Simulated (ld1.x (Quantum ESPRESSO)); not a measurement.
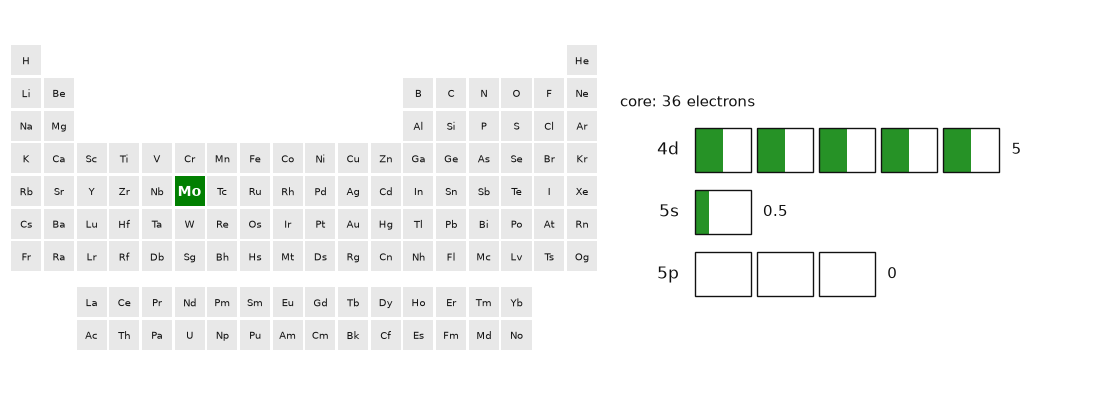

Left, the place of molybdenum in the periodic table; right, the valence shells of the reference configuration: a box for each of the 2l + 1 orbitals, shaded by the share of the shell that is filled, with the electron count at the right.

Pseudopotential generation for Mo (part 1 of 2)

System: molybdenum (Mo, Z = 42), core [Kr], reference valence 4d5 5s0.5 5p0 (an ion of charge +0.5), valence charge 6.
Method: TM potential, PBEsol, scalar-relativistic, made with ld1.x (Quantum ESPRESSO) 7.5.

## Input
```
 &input
   title='Mo', zed=42., rel=1, dft='PBESOL', iswitch=3,
   config='[Kr] 4d5 5s0.5 5p0',
   nld=3, rlderiv=3.70, eminld=-3.0, emaxld=5.0, deld=0.02
 /
 &inputp
   pseudotype=2, tm=.true., lloc=-1, rcloc=2.55,
   nlcc=.true., new_core_ps=.true.,
   file_pseudopw='Mo.UPF', file_wfcaegen='ae.wfc', file_wfcncgen='nc.wfc', file_beta='beta', file_chi='chi'
 /
3
5S  1  0   0.50   0.00  2.70  2.70  0.0
5P  2  1   0.00   0.00  3.40  3.40  0.0
4D  3  2   5.00   0.00  2.40  2.40  0.0
 &test
   configts(1)='4d5 5s0.5 5p0'
 /
```

## Input of the test run
```
 &input
   title='Mo', zed=42., rel=1, dft='PBESOL', iswitch=2,
   config='[Kr] 4d5 5s0.5 5p0'
 /
 &test
   file_pseudo='Mo.UPF', nconf=8,
   configts(1)='4d5 5s0.5 5p0',
   configts(2)='4d5 5s1 5p0',
   configts(3)='4d5 5s0 5p0',
   configts(4)='4d4 5s0 5p0',
   configts(5)='4d5 5s0 5p1',
   configts(6)='4d5.5 5s0.5 5p0',
   configts(7)='4d2 5s0 5p0',
   configts(8)='4d4 5s1 5p0'
 /
```

Hardware: 1 CPU thread, shared host.

Launched with:
```bash
ld1.x < Mo.in > Mo.out
```

## Log
```
     Program LD1 v.7.5
     --------------------------- All-electron run ----------------------------

     Mo
     scalar relativistic calculation

     atomic number is 42.00
     dft =PBESOL   lsd =0 sic =0 latt =0  beta=0.20 tr2=1.0E-14
     Exchange-correlation= PBESOL
                           (   1   4  10   8   0   0   0)
     mesh =1229 r(mesh) = 100.71859 a.u. xmin = -7.00 dx = 0.01250
     1 Ry =  13.60569312 eV, c = 137.03599908

     n l     nl                  e(Ry)          e(Ha)          e(eV)
     1 0     1S 1( 2.00)     -1456.2642      -728.1321    -19813.4838
     2 0     2S 1( 2.00)      -205.8862      -102.9431     -2801.2247
     2 1     2P 1( 6.00)      -184.1208       -92.0604     -2505.0908
     3 0     3S 1( 2.00)       -35.2183       -17.6092      -479.1699
     3 1     3P 1( 6.00)       -28.0871       -14.0436      -382.1451
     4 0     4S 1( 2.00)        -4.9626        -2.4813       -67.5196
     4 1     4P 1( 6.00)        -3.0645        -1.5322       -41.6940
     3 2     3D 1(10.00)       -16.4752        -8.2376      -224.1572
     4 2     4D 1( 5.00)        -0.5113        -0.2556        -6.9563
     5 0     5S 1( 0.50)        -0.5056        -0.2528        -6.8796
     5 1     5P 1( 0.00)        -0.2433        -0.1217        -3.3105

     final scf error:  1.3E-15 reached in  27 iterations

     Etot =   -8092.675935 Ry,   -4046.337967 Ha, -110106.465315 eV

     Ekin =    8343.585270 Ry,    4171.792635 Ha,  113520.260725 eV
     Encl =  -19498.710411 Ry,   -9749.355205 Ha, -265293.470143 eV
     Eh   =    3304.818756 Ry,    1652.409378 Ha,   44964.349826 eV
     Exc  =    -242.369550 Ry,    -121.184775 Ha,   -3297.605723 eV

     normalization and overlap integrals

     s(1S/1S) =  1.000000  <r> =   0.0352  <r2> =    0.0017  r(max) =   0.0229
     s(2S/2S) =  1.000000  <r> =   0.1538  <r2> =    0.0279  r(max) =   0.1303
     s(2P/2P) =  1.000000  <r> =   0.1340  <r2> =    0.0219  r(max) =   0.1041
     s(3S/3S) =  1.000000  <r> =   0.4292  <r2> =    0.2110  r(max) =   0.3819
     s(3P/3P) =  1.000000  <r> =   0.4308  <r2> =    0.2161  r(max) =   0.3771
     s(4S/4S) =  1.000000  <r> =   1.1078  <r2> =    1.3925  r(max) =   0.9874
     s(4P/4P) =  1.000000  <r> =   1.2386  <r2> =    1.7624  r(max) =   1.0777
     s(3D/3D) =  1.000000  <r> =   0.4154  <r2> =    0.2076  r(max) =   0.3206
     s(4D/4D) =  1.000000  <r> =   1.9425  <r2> =    4.6935  r(max) =   1.3838
     s(5S/5S) =  1.000000  <r> =   3.3881  <r2> =   13.1032  r(max) =   2.8572
     s(5P/5P) =  1.000000  <r> =   4.5742  <r2> =   24.1739  r(max) =   3.7148

     ------------------------ End of All-electron run ------------------------

     --------------------- Generating NC pseudopotential ---------------------

      Generating local potential from pseudized AE potential:
      Matching radius rcloc =   2.5500

      Local pseudo, rcloc= 2.553 Estimated cut-off energy=     3.70 Ry

      Computing core charge for nlcc:

       r > 1.42 : true rho core
      Core charge pseudized with two Bessel functions
      Integrated core pseudo-charge :  11.96

      Wfc   5S  rcut= 2.684  Using Troullier-Martins method

      Wfc   5P  rcut= 3.361  Using Troullier-Martins method

      Wfc   4D  rcut= 2.429  Using Troullier-Martins method

     ------------------- End of pseudopotential generation -------------------

     --------------------------- All-electron run ----------------------------

     Mo
     scalar relativistic calculation

     atomic number is 42.00
     dft =PBESOL   lsd =0 sic =0 latt =0  beta=0.20 tr2=1.0E-14
     Exchange-correlation= PBESOL
                           (   1   4  10   8   0   0   0)
     mesh =1229 r(mesh) = 100.71859 a.u. xmin = -7.00 dx = 0.01250
     1 Ry =  13.60569312 eV, c = 137.03599908

     n l     nl                  e(Ry)          e(Ha)          e(eV)
     1 0     1S 1( 2.00)     -1456.2642      -728.1321    -19813.4838
     2 0     2S 1( 2.00)      -205.8862      -102.9431     -2801.2247
     2 1     2P 1( 6.00)      -184.1208       -92.0604     -2505.0908
     3 0     3S 1( 2.00)       -35.2183       -17.6092      -479.1699
     3 1     3P 1( 6.00)       -28.0871       -14.0436      -382.1451
     4 0     4S 1( 2.00)        -4.9626        -2.4813       -67.5196
     4 1     4P 1( 6.00)        -3.0645        -1.5322       -41.6940
     3 2     3D 1(10.00)       -16.4752        -8.2376      -224.1572
     4 2     4D 1( 5.00)        -0.5113        -0.2556        -6.9563
     5 0     5S 1( 0.50)        -0.5056        -0.2528        -6.8796
     5 1     5P 1( 0.00)        -0.2433        -0.1217        -3.3105

     final scf error:  1.3E-15 reached in  27 iterations

     Etot =   -8092.675935 Ry,   -4046.337967 Ha, -110106.465315 eV

     Ekin =    8343.585270 Ry,    4171.792635 Ha,  113520.260725 eV
     Encl =  -19498.710411 Ry,   -9749.355205 Ha, -265293.470143 eV
     Eh   =    3304.818756 Ry,    1652.409378 Ha,   44964.349826 eV
     Exc  =    -242.369550 Ry,    -121.184775 Ha,   -3297.605723 eV

     normalization and overlap integrals

     s(1S/1S) =  1.000000  <r> =   0.0352  <r2> =    0.0017  r(max) =   0.0229
     s(2S/2S) =  1.000000  <r> =   0.1538  <r2> =    0.0279  r(max) =   0.1303
     s(2P/2P) =  1.000000  <r> =   0.1340  <r2> =    0.0219  r(max) =   0.1041
     s(3S/3S) =  1.000000  <r> =   0.4292  <r2> =    0.2110  r(max) =   0.3819
     s(3P/3P) =  1.000000  <r> =   0.4308  <r2> =    0.2161  r(max) =   0.3771
     s(4S/4S) =  1.000000  <r> =   1.1078  <r2> =    1.3925  r(max) =   0.9874
     s(4P/4P) =  1.000000  <r> =   1.2386  <r2> =    1.7624  r(max) =   1.0777
     s(3D/3D) =  1.000000  <r> =   0.4154  <r2> =    0.2076  r(max) =   0.3206
     s(4D/4D) =  1.000000  <r> =   1.9425  <r2> =    4.6935  r(max) =   1.3838
     s(5S/5S) =  1.000000  <r> =   3.3881  <r2> =   13.1032  r(max) =   2.8572
     s(5P/5P) =  1.000000  <r> =   4.5742  <r2> =   24.1739  r(max) =   3.7148

     ------------------------ End of All-electron run ------------------------

     Computing logarithmic derivative in   3.69175
     Computing logarithmic derivative in   3.69175
     Computing the partial wave expansion
     R is outside the sphere for l=    0 j= 0.00
     R is outside the sphere for l=    1 j= 0.00
     R is outside the sphere for l=    2 j= 0.00

     ---------------------- Testing the pseudopotential ----------------------

     Mo
     scalar relativistic calculation

     atomic number is 42.00   valence charge is  6.00
     dft =PBESOL   lsd =0 sic =0 latt =0  beta=0.20 tr2=1.0E-14
     mesh =1229 r(mesh) = 100.71859 xmin = -7.00 dx = 0.01250

     n l     nl             e AE (Ry)        e PS (Ry)    De AE-PS (Ry)
     3 2     4D   1( 5.00)       -0.51128       -0.51128        0.00000
     1 0     5S   1( 0.50)       -0.50564       -0.50564        0.00000
     2 1     5P   1( 0.00)       -0.24332       -0.24332       -0.00000

     eps = 2.3E-15  iter =  4

     Etot =   -8092.675935 Ry,   -4046.337967 Ha, -110106.465315 eV
     Etotps =   -33.828947 Ry,     -16.914473 Ha,    -460.266267 eV

     Ekin =      17.718898 Ry,       8.859449 Ha,     241.077888 eV
     Encl =     -34.172308 Ry,     -17.086154 Ha,    -464.937933 eV
     Ehrt =      13.335593 Ry,       6.667797 Ha,     181.439987 eV
     Ecxc =     -23.899797 Ry,     -11.949898 Ha,    -325.173301 eV
     (Ecc =     -18.186640 Ry,      -9.093320 Ha,    -247.441843 eV)
     Epseu=      -6.811333 Ry,      -3.405667 Ha,     -92.672908 eV

     ---------------------- End of pseudopotential test ----------------------
```

## Output of the test run (extracts)
```
     ---------------------- Testing the pseudopotential ----------------------

     Mo
     scalar relativistic calculation

     atomic number is 42.00   valence charge is  6.00
     dft =PBESOL   lsd =0 sic =0 latt =0  beta=0.20 tr2=1.0E-14
     mesh =1229 r(mesh) = 100.71859 xmin = -7.00 dx = 0.01250

     n l     nl             e AE (Ry)        e PS (Ry)    De AE-PS (Ry)
     3 2     4D   1( 5.00)       -0.51128       -0.51128        0.00000
     1 0     5S   1( 0.50)       -0.50564       -0.50564        0.00000
     2 1     5P   1( 0.00)       -0.24332       -0.24332       -0.00000

     eps = 5.6E-15  iter =  4

     Etot =   -8092.675935 Ry,   -4046.337967 Ha, -110106.465315 eV
     Etotps =   -33.828947 Ry,     -16.914473 Ha,    -460.266267 eV

     Ekin =      17.718898 Ry,       8.859449 Ha,     241.077887 eV
     Encl =     -34.172308 Ry,     -17.086154 Ha,    -464.937931 eV
     Ehrt =      13.335593 Ry,       6.667796 Ha,     181.439986 eV
     Ecxc =     -23.899797 Ry,     -11.949898 Ha,    -325.173301 eV
     (Ecc =     -18.186640 Ry,      -9.093320 Ha,    -247.441843 eV)
     Epseu=      -6.811333 Ry,      -3.405667 Ha,     -92.672907 eV

     ---------------------- End of pseudopotential test ----------------------

     ---------------------- Testing the pseudopotential ----------------------

     Mo
     scalar relativistic calculation

     atomic number is 42.00   valence charge is  6.00
     dft =PBESOL   lsd =0 sic =0 latt =0  beta=0.20 tr2=1.0E-14
     mesh =1229 r(mesh) = 100.71859 xmin = -7.00 dx = 0.01250

     n l     nl             e AE (Ry)        e PS (Ry)    De AE-PS (Ry)
     3 2     4D   1( 5.00)       -0.27701       -0.27826        0.00125
     1 0     5S   1( 1.00)       -0.30272       -0.30206       -0.00066
     2 1     5P   1( 0.00)       -0.07430       -0.07394       -0.00037

     eps = 7.0E-15  iter =  9

     Etot =   -8092.877416 Ry,   -4046.438708 Ha, -110109.206599 eV
     Etotps =   -34.030291 Ry,     -17.015145 Ha,    -463.005696 eV
     dEtot_ae =      -0.201481 Ry
     dEtot_ps =      -0.201344 Ry,   Delta E=      -0.000136 Ry

     Ekin =      17.420678 Ry,       8.710339 Ha,     237.020394 eV
     Encl =     -35.592285 Ry,     -17.796142 Ha,    -484.257707 eV
     Ehrt =      14.707620 Ry,       7.353810 Ha,     200.107364 eV
     Ecxc =     -24.015927 Ry,     -12.007964 Ha,    -326.753339 eV
     (Ecc =     -18.186640 Ry,      -9.093320 Ha,    -247.441843 eV)
     Epseu=      -6.550376 Ry,      -3.275188 Ha,     -89.122408 eV

     ---------------------- End of pseudopotential test ----------------------

     ---------------------- Testing the pseudopotential ----------------------

     Mo
     scalar relativistic calculation

     atomic number is 42.00   valence charge is  6.00
     dft =PBESOL   lsd =0 sic =0 latt =0  beta=0.20 tr2=1.0E-14
     mesh =1229 r(mesh) = 100.71859 xmin = -7.00 dx = 0.01250

     n l     nl             e AE (Ry)        e PS (Ry)    De AE-PS (Ry)
     3 2     4D   1( 5.00)       -0.76543       -0.76471       -0.00072
     1 0     5S   1( 0.00)       -0.72019       -0.72156        0.00136
     2 1     5P   1( 0.00)       -0.42719       -0.42832        0.00113

     eps = 5.8E-17  iter =  7

     Etot =   -8092.369957 Ry,   -4046.184978 Ha, -110102.302271 eV
     Etotps =   -33.522616 Ry,     -16.761308 Ha,    -456.098426 eV
     dEtot_ae =       0.305978 Ry
     dEtot_ps =       0.306331 Ry,   Delta E=      -0.000353 Ry

     Ekin =      18.050283 Ry,       9.025142 Ha,     245.586615 eV
     Encl =     -32.606100 Ry,     -16.303050 Ha,    -443.628591 eV
     Ehrt =      11.959354 Ry,       5.979677 Ha,     162.715294 eV
     Ecxc =     -23.777774 Ry,     -11.888887 Ha,    -323.513091 eV
     (Ecc =     -18.186640 Ry,      -9.093320 Ha,    -247.441843 eV)
     Epseu=      -7.148379 Ry,      -3.574190 Ha,     -97.258652 eV

     ---------------------- End of pseudopotential test ----------------------

     ---------------------- Testing the pseudopotential ----------------------

     Mo
     scalar relativistic calculation

     atomic number is 42.00   valence charge is  6.00
     dft =PBESOL   lsd =0 sic =0 latt =0  beta=0.20 tr2=1.0E-14
     mesh =1229 r(mesh) = 100.71859 xmin = -7.00 dx = 0.01250

     n l     nl             e AE (Ry)        e PS (Ry)    De AE-PS (Ry)
     3 2     4D   1( 4.00)       -1.52975       -1.54386        0.01411  !
     1 0     5S   1( 0.00)       -1.29448       -1.32522        0.03074  !
     2 1     5P   1( 0.00)       -0.92164       -0.92649        0.00485

     eps = 7.3E-15  iter =  7

     Etot =   -8091.234030 Ry,   -4045.617015 Ha, -110086.847205 eV
     Etotps =   -32.381448 Ry,     -16.190724 Ha,    -440.572048 eV
     dEtot_ae =       1.441904 Ry
     dEtot_ps =       1.447498 Ry,   Delta E=      -0.005594 Ry

     Ekin =      16.306794 Ry,       8.153397 Ha,     221.865242 eV
     Encl =     -27.403886 Ry,     -13.701943 Ha,    -372.848860 eV
     Ehrt =       8.333684 Ry,       4.166842 Ha,     113.385553 eV
     Ecxc =     -23.007799 Ry,     -11.503900 Ha,    -313.037053 eV
     (Ecc =     -18.186640 Ry,      -9.093320 Ha,    -247.441843 eV)
     Epseu=      -6.610242 Ry,      -3.305121 Ha,     -89.936930 eV

     ---------------------- End of pseudopotential test ----------------------

     ---------------------- Testing the pseudopotential ----------------------

     Mo
     scalar relativistic calculation

     atomic number is 42.00   valence charge is  6.00
     dft =PBESOL   lsd =0 sic =0 latt =0  beta=0.20 tr2=1.0E-14
     mesh =1229 r(mesh) = 100.71859 xmin = -7.00 dx = 0.01250

     n l     nl             e AE (Ry)        e PS (Ry)    De AE-PS (Ry)
     3 2     4D   1( 5.00)       -0.37082       -0.37220        0.00137
     1 0     5S   1( 0.00)       -0.36875       -0.36878        0.00003
     2 1     5P   1( 1.00)       -0.12850       -0.12835       -0.00015

     eps = 1.6E-15  iter = 10

     Etot =   -8092.643024 Ry,   -4046.321512 Ha, -110106.017534 eV
     Etotps =   -33.795934 Ry,     -16.897967 Ha,    -459.817105 eV
     dEtot_ae =       0.032911 Ry
     dEtot_ps =       0.033013 Ry,   Delta E=      -0.000101 Ry

     Ekin =      17.858782 Ry,       8.929391 Ha,     242.981113 eV
     Encl =     -34.970825 Ry,     -17.485413 Ha,    -475.802314 eV
     Ehrt =      14.139819 Ry,       7.069910 Ha,     192.382043 eV
     Ecxc =     -23.937537 Ry,     -11.968769 Ha,    -325.686785 eV
     (Ecc =     -18.186640 Ry,      -9.093320 Ha,    -247.441843 eV)
     Epseu=      -6.886173 Ry,      -3.443087 Ha,     -93.691162 eV

     ---------------------- End of pseudopotential test ----------------------
```

(Continued in part 2.) Outcome of the run: generated, with a spurious state above the valence levels.

Run time: the calculation behind this took 1.1 s (wall time) on one thread (processor not recorded).
